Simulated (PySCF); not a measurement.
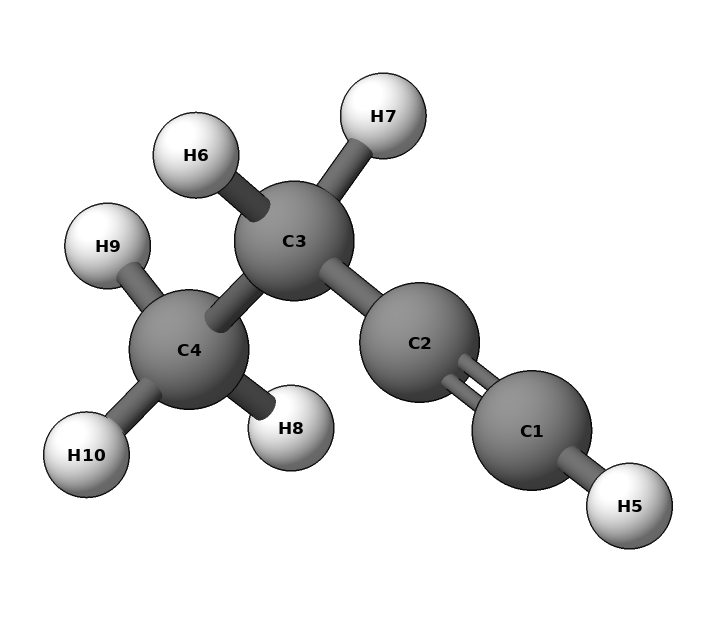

The questions are on Mulliken spin populations. The species has charge +1 and is a spin doublet. The computed structure is the end point of a PBE0-D3(BJ)/def2-SVP optimisation. No frequency run is at hand to confirm it as a minimum. Method: UKS B3LYP, IGLO-III on C, pcH-1 on H, non-relativistic (PySCF 2.14.0).

Give the Mulliken spin populations atom by atom.

```
atom  value (e)
  C1       0.55
  C2       0.26
  C3       0.04
  C4       0.00
  H5      −0.02
  H6       0.07
  H7       0.08
  H8       0.01
  H9       0.00
 H10       0.01
```

Mulliken values depend strongly on the basis set.

Run time: the PySCF run behind this (10 atoms in its input) took 23 s on one thread (processor not recorded).
